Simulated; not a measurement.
**Run report: CH8F2Si20, molecular dynamics (part 1 of 3)**

System: CH8F2Si20 (slab, 31 atoms in the cell).
Method: DFT PBE, scalar-relativistic, plane waves, PAW, PAW set soft_1, no spin polarisation.

One setting was made poor on purpose. The input holds or restrains some coordinates. It belongs to a series of runs on one base structure; here: an input spoilt on purpose.

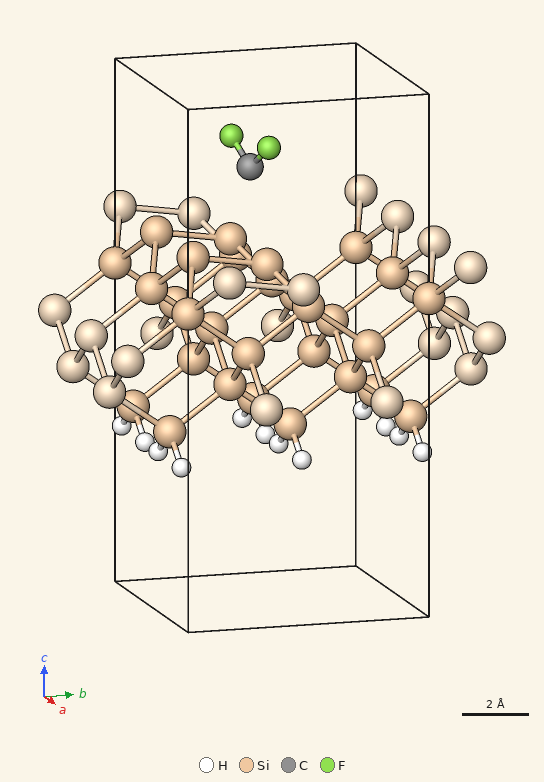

Figure 1. The structure as given in the input (ball-and-stick view of the cell of the calculation, with the vacuum cut short, seen slightly off an axis; neighbours outside the cell are drawn fainter). An atom can appear more than once, as a periodic image.

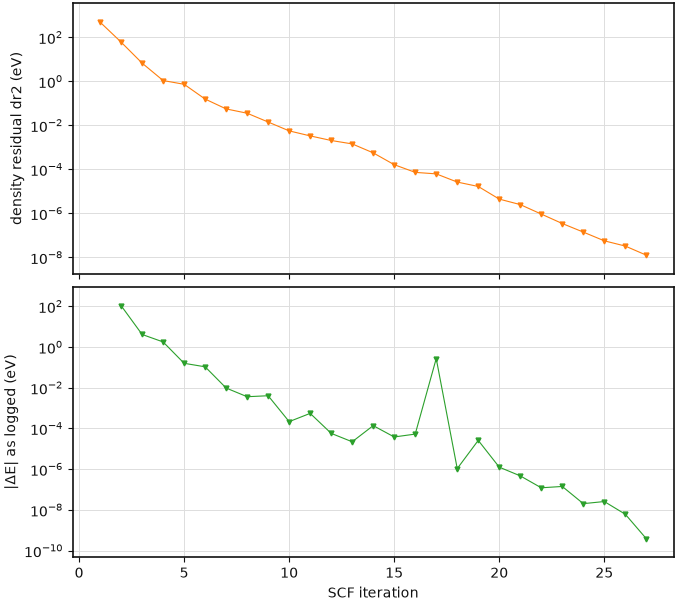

Figure 2. Convergence of the self-consistent field: density residual dr2 and size of the energy change against the SCF iteration. The residual falls at every step.

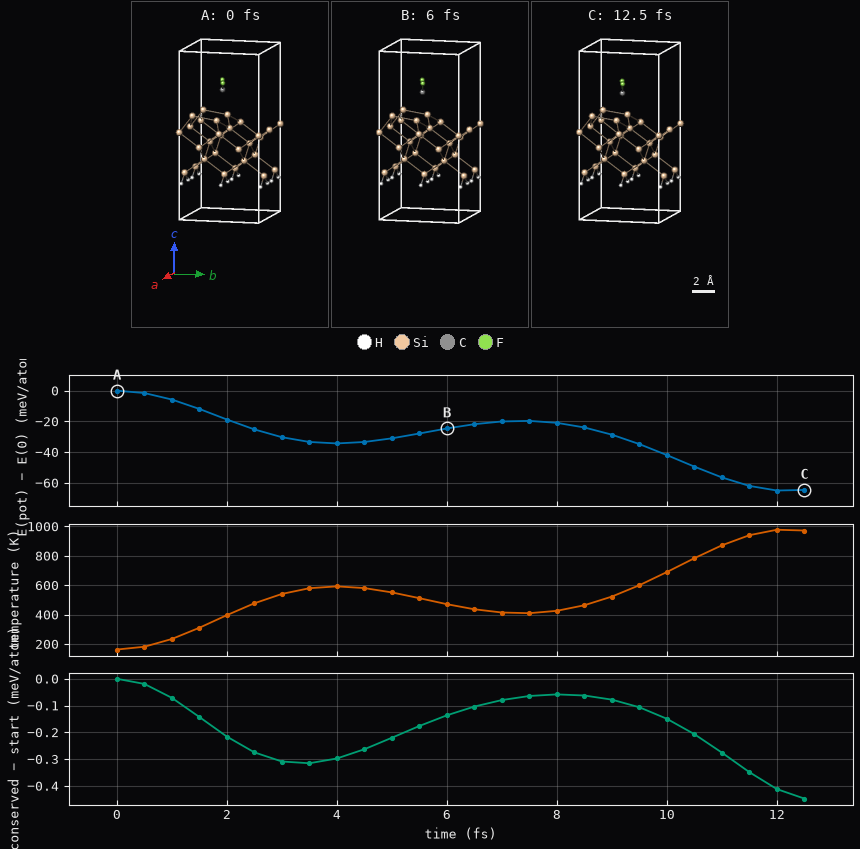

Figure 3. Frames of the molecular dynamics (ball-and-stick, simulation cell, with the vacuum cut short, seen slightly off an axis) above the curves, on which the letters mark them. The trajectory kept here has 26 frames over 12.5 fs. The temperature starts at 163 K, ranges from 163 to 978 K and averages 655 K over the second half. The potential energy ends 64.6 meV/atom below its first value. The conserved quantity stays within 0.45 meV/atom. With the common drift removed, the root-mean-square displacement is 0.07 Å, and C29 has moved furthest (0.33 Å).

The input that produced these results follows, with the program's output.

Input
```yaml
accuracy: low
crystal:
  lattice:
    - [7.67918, 0.0, 0.0]
    - [0.0, 7.67918, 0.0]
    - [0.0, 0.0, 21.2555]
  atoms:
    - { symbol: H, position: [0.409392, 0.0, 0.0470466] }
    - { symbol: H, position: [0.090608, 0.0, 0.0470466] }
    - { symbol: H, position: [0.909392, 0.0, 0.0470466] }
    - { symbol: H, position: [0.590608, 0.0, 0.0470466] }
    - { symbol: H, position: [0.409392, 0.5, 0.0470466] }
    - { symbol: H, position: [0.090608, 0.5, 0.0470466] }
    - { symbol: H, position: [0.909392, 0.5, 0.0470466] }
    - { symbol: H, position: [0.590608, 0.5, 0.0470466] }
    - { symbol: Si, position: [0.25, 0.0, 0.0877655] }
    - { symbol: Si, position: [0.75, 0.0, 0.0877655] }
    - { symbol: Si, position: [0.25, 0.5, 0.0877655] }
    - { symbol: Si, position: [0.75, 0.5, 0.0877655] }
    - { symbol: Si, position: [0.25, 0.25, 0.1516313] }
    - { symbol: Si, position: [0.75, 0.25, 0.1516313] }
    - { symbol: Si, position: [0.25, 0.75, 0.1516313] }
    - { symbol: Si, position: [0.75, 0.75, 0.1516313] }
    - { symbol: Si, position: [0.0, 0.25, 0.2154972] }
    - { symbol: Si, position: [0.5, 0.25, 0.2154972] }
    - { symbol: Si, position: [0.0, 0.75, 0.2154972] }
    - { symbol: Si, position: [0.5, 0.75, 0.2154972] }
    - { symbol: Si, position: [0.0, 0.0, 0.279363] }
    - { symbol: Si, position: [0.5, 0.0, 0.279363] }
    - { symbol: Si, position: [0.0, 0.5, 0.279363] }
    - { symbol: Si, position: [0.5, 0.5, 0.279363] }
    - { symbol: Si, position: [0.25, 0.0969069, 0.3413469] }
    - { symbol: Si, position: [0.75, 0.0969069, 0.3413469] }
    - { symbol: Si, position: [0.25, 0.4030931, 0.3244102] }
    - { symbol: Si, position: [0.75, 0.4030931, 0.3244102] }
    - { symbol: C, position: [0.5004439, 0.4091119, 0.4488008] }
    - { symbol: F, position: [0.370607, 0.3705895, 0.4854972] }
    - { symbol: F, position: [0.6302808, 0.4476342, 0.4854972] }
basis:
  ecutwfc: 90.0
kpoints:
  mp_grid: { grid: [1, 1, 1] }
hamiltonian:
  xc: pbe
  pseudopotentials: { kind: paw, paw: { folder: soft_1 } }
scf:
  occupations: { method: fermi_dirac, width: 0.02 }
  lower_state_search: "off"
  max_iter: 72
md:
  timestep: 0.5
  n_steps: 25
  ensemble: nve
  initial_velocities: zero
  seed: 538505
  initial_site_velocities:
    - { site: 28, velocity: [0.004249, 0.0, -0.011675] }
    - { site: 29, velocity: [0.004249, 0.0, -0.011675] }
    - { site: 30, velocity: [0.004249, 0.0, -0.011675] }
  constraints: [{ sites: [0, 1, 2, 3, 4, 5, 6, 7, 8, 9, 10, 11] }]
```

Command:
```bash
dft run input.yaml --threads 1 --pin off --max-ram 3072MiB --backend cpu --events-out ev --progress --plain --runs-dir out
```

What the program printed
```
Warning: md: disabling space-group detection — thermal motion breaks the input geometry's symmetry, so no spatial operation reduces the k-mesh or symmetrises the density; time reversal is kept, so that k and −k are solved as one point where they differ and the mesh holds both, and exact exchange and, on two spinor components, a DFT+U term hold to it where the run has them: on two components no moment then forms, and a state that bears one, which a typed moment (crystal.atoms[].spin; refused beside efield: under a hybrid functional) reaches, can lie lower, under hf by electronvolts; crystal.symmetry.detect: false (a key that needs symmetry detection or time reversal refuses this as the deck is read) with time_reversal: false beside it drops time reversal too
Warning: basis.ecutwfc = 90 eV is below the records' recommended 420 eV, and the density's cutoff is lower with it unless basis.ecutrho_ratio is high enough to keep the records' density cutoff: compare with a run at a higher cutoff
Engine: dft, aarch64-unknown-linux-gnu
Pseudopotentials: kind: paw
Pseudopotential: H, paw, valence charge 1, recommended cutoff 420 eV (normal), [file]
Pseudopotential: Si, paw, valence charge 4, recommended cutoff 420 eV (normal), [file]
Pseudopotential: C, paw, valence charge 4, recommended cutoff 420 eV (normal), [file]
Pseudopotential: F, paw, valence charge 7, recommended cutoff 420 eV (normal), [file]
Functional definition: PBE
  parameter kappa = 0.804
  parameter beta = 0.06672455060314922
  exchange = pbe_x(kappa = kappa, mu = beta*pi^2/3)
  correlation = pbe_c(beta = beta)
Crystal: 31 atoms, lattice volume = 1253.433 Å³
Basis set: ecut = 90 eV, 2413 PW (Γ), exchange–correlation on 48×48×144 points (8 copies of the dense FFT grid, shifted against one another)
Bands: 84, of which v1, the nominal top of the filled ones, is band 53 counted from 1 (52 counted from 0)
Symmetry: 1 space group operations
k-points: 1
Non-local potential: H, projectors of the file, l = 0: 2, l = 1: 1
Non-local potential: Si, projectors of the file, l = 0: 2, l = 1: 2, l = 2: 1
Non-local potential: C, projectors of the file, l = 0: 2, l = 1: 2, l = 2: 1
Non-local potential: F, projectors of the file, l = 0: 2, l = 1: 2, l = 2: 1
PAW form: soft (Blöchl's): semilocal exchange-correlation on the pseudo side does not see the compensation charge
PAW one-centre angular grid: H, 110 points (default); XC on 64 Gauss nodes
PAW one-centre angular grid: Si, 110 points (default); XC on 64 Gauss nodes
PAW one-centre angular grid: C, 110 points (default); XC on 64 Gauss nodes
PAW one-centre angular grid: F, 110 points (default); XC on 64 Gauss nodes
Initial wavefunctions: pseudopotential atomic-orbital guess
Functional: x = pbe(κ = 0.804, μ = 0.2195149727645171), c = pbe(β = 0.06672455060314922)
SCF iter   1: F=—  HF=-14571.871813 eV  |F-HF|=—  |Δ(HF+E_count)|=         —  Δρ=1.66e-1  dr2=4.91e2  ethr=3.10e-3  ⟨swp⟩=7.0  Hψ=432  notcnv=0  defer=9
preconditioner: auto → LDOS  [insulator: Δε(μ)=0.092 eV  Ē_g=8.229 eV  σ=0.020 eV  W_gap=0.82  n_scr=112 (ndim 8)  ℏωp=10.6 eV  f_vac=0.444  D(μ)=16.66/eV (n_scr^D=74)  ε∞_Penn≈2.7  β→1.0]
SCF iter   2: F=—  HF=-14464.048405 eV  |F-HF|=—  |Δ(HF+E_count)|=    1.08e2  Δρ=3.91e-2  dr2=6.07e1  ethr=3.10e-3  ⟨swp⟩=7.0  Hψ=391  notcnv=0  defer=22
SCF iter   3: F=—  HF=-14459.894517 eV  |F-HF|=—  |Δ(HF+E_count)|=    4.15e0  Δρ=1.68e-2  dr2=6.74e0  ethr=3.10e-3  ⟨swp⟩=4.0  Hψ=173  notcnv=0  defer=23
SCF iter   4: F=—  HF=-14458.116039 eV  |F-HF|=—  |Δ(HF+E_count)|=    1.78e0  Δρ=6.06e-3  dr2=1.09e0  ethr=3.10e-3  ⟨swp⟩=3.0  Hψ=218  notcnv=0  defer=24
SCF iter   5: F=—  HF=-14457.957092 eV  |F-HF|=—  |Δ(HF+E_count)|=   1.59e-1  Δρ=4.58e-3  dr2=7.36e-1  ethr=1.02e-3  ⟨swp⟩=3.0  Hψ=118  notcnv=0  defer=24
SCF iter   6: F=—  HF=-14457.849900 eV  |F-HF|=—  |Δ(HF+E_count)|=   1.07e-1  Δρ=1.93e-3  dr2=1.57e-1  ethr=6.94e-4  ⟨swp⟩=2.0  Hψ=121  notcnv=0  defer=25
SCF iter   7: F=—  HF=-14457.840198 eV  |F-HF|=—  |Δ(HF+E_count)|=   9.70e-3  Δρ=9.86e-4  dr2=5.60e-2  ethr=1.48e-4  ⟨swp⟩=2.0  Hψ=65  notcnv=0  defer=25
SCF iter   8: F=—  HF=-14457.836564 eV  |F-HF|=—  |Δ(HF+E_count)|=   3.63e-3  Δρ=8.73e-4  dr2=3.57e-2  ethr=5.28e-5  ⟨swp⟩=2.0  Hψ=85  notcnv=0  defer=25
SCF iter   9: F=—  HF=-14457.832503 eV  |F-HF|=—  |Δ(HF+E_count)|=   4.06e-3  Δρ=5.58e-4  dr2=1.42e-2  ethr=3.37e-5  ⟨swp⟩=2.0  Hψ=102  notcnv=0  defer=25
SCF iter  10: F=—  HF=-14457.832287 eV  |F-HF|=—  |Δ(HF+E_count)|=   2.17e-4  Δρ=3.23e-4  dr2=5.63e-3  ethr=1.34e-5  ⟨swp⟩=2.0  Hψ=94  notcnv=0  defer=25
SCF iter  11: F=—  HF=-14457.832839 eV  |F-HF|=—  |Δ(HF+E_count)|=   5.52e-4  Δρ=1.97e-4  dr2=3.33e-3  ethr=5.31e-6  ⟨swp⟩=2.0  Hψ=92  notcnv=0  defer=25
SCF iter  12: F=—  HF=-14457.832896 eV  |F-HF|=—  |Δ(HF+E_count)|=   5.76e-5  Δρ=1.49e-4  dr2=2.06e-3  ethr=3.14e-6  ⟨swp⟩=1.0  Hψ=59  notcnv=0  defer=25
SCF iter  13: F=—  HF=-14457.832874 eV  |F-HF|=—  |Δ(HF+E_count)|=   2.22e-5  Δρ=1.23e-4  dr2=1.44e-3  ethr=1.94e-6  ⟨swp⟩=1.0  Hψ=59  notcnv=0  defer=25
SCF iter  14: F=—  HF=-14457.832737 eV  |F-HF|=—  |Δ(HF+E_count)|=   1.38e-4  Δρ=8.09e-5  dr2=5.65e-4  ethr=1.36e-6  ⟨swp⟩=2.0  Hψ=60  notcnv=0  defer=25
SCF iter  15: F=—  HF=-14457.832698 eV  |F-HF|=—  |Δ(HF+E_count)|=   3.83e-5  Δρ=5.76e-5  dr2=1.64e-4  ethr=5.33e-7  ⟨swp⟩=2.0  Hψ=72  notcnv=0  defer=25
SCF iter  16: F=—  HF=-14457.832751 eV  |F-HF|=—  |Δ(HF+E_count)|=   5.30e-5  Δρ=4.04e-5  dr2=7.33e-5  ethr=1.55e-7  ⟨swp⟩=2.0  Hψ=91  notcnv=0  defer=25
SCF iter  17: F=—  HF=-14458.104828 eV  |F-HF|=—  |Δ(HF+E_count)|=   2.72e-1  Δρ=6.25e-5  dr2=6.27e-5  ethr=6.92e-8  ⟨swp⟩=3.0  Hψ=152  notcnv=0  defer=25
SCF iter  18: F=—  HF=-14458.104829 eV  |F-HF|=—  |Δ(HF+E_count)|=   1.07e-6  Δρ=3.06e-5  dr2=2.66e-5  ethr=5.91e-8  ⟨swp⟩=2.0  Hψ=90  notcnv=0  defer=25
SCF iter  19: F=—  HF=-14458.104803 eV  |F-HF|=—  |Δ(HF+E_count)|=   2.60e-5  Δρ=2.26e-5  dr2=1.68e-5  ethr=2.51e-8  ⟨swp⟩=2.0  Hψ=104  notcnv=0  defer=25
SCF iter  20: F=—  HF=-14458.104802 eV  |F-HF|=—  |Δ(HF+E_count)|=   1.26e-6  Δρ=1.12e-5  dr2=4.48e-6  ethr=1.59e-8  ⟨swp⟩=2.0  Hψ=90  notcnv=0  defer=25
SCF iter  21: F=—  HF=-14458.104802 eV  |F-HF|=—  |Δ(HF+E_count)|=   4.70e-7  Δρ=8.16e-6  dr2=2.52e-6  ethr=4.23e-9  ⟨swp⟩=1.0  Hψ=59  notcnv=0  defer=25
SCF iter  22: F=—  HF=-14458.104803 eV  |F-HF|=—  |Δ(HF+E_count)|=   1.22e-7  Δρ=5.72e-6  dr2=9.35e-7  ethr=2.38e-9  ⟨swp⟩=2.0  Hψ=79  notcnv=0  defer=25
SCF iter  23: F=—  HF=-14458.104802 eV  |F-HF|=—  |Δ(HF+E_count)|=   1.42e-7  Δρ=3.32e-6  dr2=3.48e-7  ethr=8.82e-10  ⟨swp⟩=2.0  Hψ=72  notcnv=0  defer=25
SCF iter  24: F=—  HF=-14458.104802 eV  |F-HF|=—  |Δ(HF+E_count)|=   2.03e-8  Δρ=1.95e-6  dr2=1.42e-7  ethr=3.29e-10  ⟨swp⟩=2.0  Hψ=92  notcnv=0  defer=25
SCF iter  25: F=—  HF=-14458.104802 eV  |F-HF|=—  |Δ(HF+E_count)|=   2.58e-8  Δρ=1.19e-6  dr2=5.70e-8  ethr=1.34e-10  ⟨swp⟩=2.0  Hψ=72  notcnv=0  defer=25
SCF iter  26: F=—  HF=-14458.104802 eV  |F-HF|=—  |Δ(HF+E_count)|=   6.13e-9  Δρ=8.51e-7  dr2=3.29e-8  ethr=2.92e-11  ⟨swp⟩=4.0  Hψ=225  notcnv=0
SCF iter  27: F=-14458.104802 eV  HF=-14458.104802 eV  |F-HF|=6.42e-9  |Δ(HF+E_count)|=  3.86e-10  Δρ=5.05e-7  dr2=1.27e-8  ethr=2.92e-11  ⟨swp⟩=4.0  Hψ=184  notcnv=0
SCF 1 converged in 27 iterations: F = -14458.104802 eV  dr2 = 1.27e-8
  greatest PAW one-centre occupation: 1.111 electrons in one spin orbital (limit 2), on the F atom at site 29 (counted from 0), in its partial waves of l = 0
[...]
md step     0: t =     0.00 fs  T =   162.9 K  F+E_penalty+E_count = -14458.10480245 eV  E_kin = 0.400019 eV  conserved = -14457.70478381 eV  (27 SCF iters)
Initial density: handed on by an earlier stage of this run
Initial wavefunctions: those handed on with the density
preconditioner: auto → LDOS  [metal: Δε(μ)=0.022 eV  Ē_g=8.256 eV  σ=0.020 eV  W_gap=0.27  n_scr=112 (ndim 8)  ℏωp=10.4 eV  f_vac=0.515  D(μ)=46.63/eV (n_scr^D=356)  β→1.0]
md step     1: t =     0.50 fs  T =   182.0 K  F+E_penalty+E_count = -14458.15226843 eV  E_kin = 0.446891 eV  conserved = -14457.70537793 eV  (15 SCF iters)
[... from here on the SCF iterations and repeated set-up lines of each step are left out, up to the last step ...]
md step     2: t =     1.00 fs  T =   234.8 K  F+E_penalty+E_count = -14458.28357450 eV  E_kin = 0.576581 eV  conserved = -14457.70699346 eV  (15 SCF iters)
md step     3: t =     1.50 fs  T =   311.1 K  F+E_penalty+E_count = -14458.47326577 eV  E_kin = 0.764057 eV  conserved = -14457.70920836 eV  (16 SCF iters)
md step     4: t =     2.00 fs  T =   396.9 K  F+E_penalty+E_count = -14458.68624629 eV  E_kin = 0.974769 eV  conserved = -14457.71147721 eV  (15 SCF iters)
md step     5: t =     2.50 fs  T =   477.6 K  F+E_penalty+E_count = -14458.88617449 eV  E_kin = 1.172874 eV  conserved = -14457.71330074 eV  (8 SCF iters)
md step     6: t =     3.00 fs  T =   541.1 K  F+E_penalty+E_count = -14459.04321561 eV  E_kin = 1.328857 eV  conserved = -14457.71435826 eV  (6 SCF iters)
md step     7: t =     3.50 fs  T =   580.1 K  F+E_penalty+E_count = -14459.13914627 eV  E_kin = 1.424589 eV  conserved = -14457.71455763 eV  (5 SCF iters)
md step     8: t =     4.00 fs  T =   592.4 K  F+E_penalty+E_count = -14459.16898295 eV  E_kin = 1.454976 eV  conserved = -14457.71400719 eV  (5 SCF iters)
md step     9: t =     4.50 fs  T =   580.9 K  F+E_penalty+E_count = -14459.13953136 eV  E_kin = 1.426595 eV  conserved = -14457.71293676 eV  (5 SCF iters)
md step    10: t =     5.00 fs  T =   551.5 K  F+E_penalty+E_count = -14459.06602165 eV  E_kin = 1.354415 eV  conserved = -14457.71160702 eV  (17 SCF iters)
md step    11: t =     5.50 fs  T =   512.2 K  F+E_penalty+E_count = -14458.96816216 eV  E_kin = 1.257918 eV  conserved = -14457.71024464 eV  (6 SCF iters)
md step    12: t =     6.00 fs  T =   471.4 K  F+E_penalty+E_count = -14458.86662591 eV  E_kin = 1.157616 eV  conserved = -14457.70901006 eV  (5 SCF iters)
md step    13: t =     6.50 fs  T =   436.7 K  F+E_penalty+E_count = -14458.78048545 eV  E_kin = 1.072489 eV  conserved = -14457.70799609 eV  (5 SCF iters)
md step    14: t =     7.00 fs  T =   414.7 K  F+E_penalty+E_count = -14458.72564832 eV  E_kin = 1.018403 eV  conserved = -14457.70724523 eV  (6 SCF iters)
md step    15: t =     7.50 fs  T =   410.1 K  F+E_penalty+E_count = -14458.71406921 eV  E_kin = 1.007296 eV  conserved = -14457.70677307 eV  (6 SCF iters)
md step    16: t =     8.00 fs  T =   426.2 K  F+E_penalty+E_count = -14458.75338850 eV  E_kin = 1.046798 eV  conserved = -14457.70659026 eV  (6 SCF iters)
md step    17: t =     8.50 fs  T =   464.2 K  F+E_penalty+E_count = -14458.84668585 eV  E_kin = 1.139968 eV  conserved = -14457.70671771 eV  (6 SCF iters)
md step    18: t =     9.00 fs  T =   523.2 K  F+E_penalty+E_count = -14458.99211896 eV  E_kin = 1.284922 eV  conserved = -14457.70719727 eV  (7 SCF iters)
md step    19: t =     9.50 fs  T =   600.3 K  F+E_penalty+E_count = -14459.18236442 eV  E_kin = 1.474284 eV  conserved = -14457.70808078 eV  (6 SCF iters)
md step    20: t =    10.00 fs  T =   690.0 K  F+E_penalty+E_count = -14459.40395479 eV  E_kin = 1.694542 eV  conserved = -14457.70941306 eV  (16 SCF iters)
md step    21: t =    10.50 fs  T =   784.1 K  F+E_penalty+E_count = -14459.63678616 eV  E_kin = 1.925593 eV  conserved = -14457.71119310 eV  (7 SCF iters)
md step    22: t =    11.00 fs  T =   871.8 K  F+E_penalty+E_count = -14459.85439165 eV  E_kin = 2.141063 eV  conserved = -14457.71332907 eV  (6 SCF iters)
md step    23: t =    11.50 fs  T =   940.6 K  F+E_penalty+E_count = -14460.02562897 eV  E_kin = 2.310038 eV  conserved = -14457.71559114 eV  (5 SCF iters)
md step    24: t =    12.00 fs  T =   977.6 K  F+E_penalty+E_count = -14460.11855879 eV  E_kin = 2.401010 eV  conserved = -14457.71754901 eV  (6 SCF iters)
preconditioner: auto → LDOS  [insulator: Δε(μ)=0.049 eV  Ē_g=8.362 eV  σ=0.020 eV  W_gap=0.55  n_scr=112 (ndim 8)  ℏωp=10.5 eV  f_vac=0.520  D(μ)=35.10/eV (n_scr^D=242)  ε∞_Penn≈2.6  β→1.0]
[...]
md step    25: t =    12.50 fs  T =   972.5 K  F+E_penalty+E_count = -14460.10701596 eV  E_kin = 2.388367 eV  conserved = -14457.71864905 eV  (16 SCF iters)
SCF converged after 16 iterations
Free energy (F): -14460.107016 eV
Harris-Foulkes:  -14460.107016 eV  (|F-HF|=2.18e-8)
Internal energy: -14460.063651 eV  (E = F + TS)
E sigma→0 (E₀):  -14460.085333 eV
Entropy (-TS):   -0.043365 eV (-1.399 meV/atom)
Fermi energy:    -0.757328 eV
```

Run time: the PBE dynamics run behind this (31 atoms in its input) needed 29 s on one thread of Arm Neoverse V2, with a peak memory of 0.29 GiB. The host was shared, and the program was a development build.
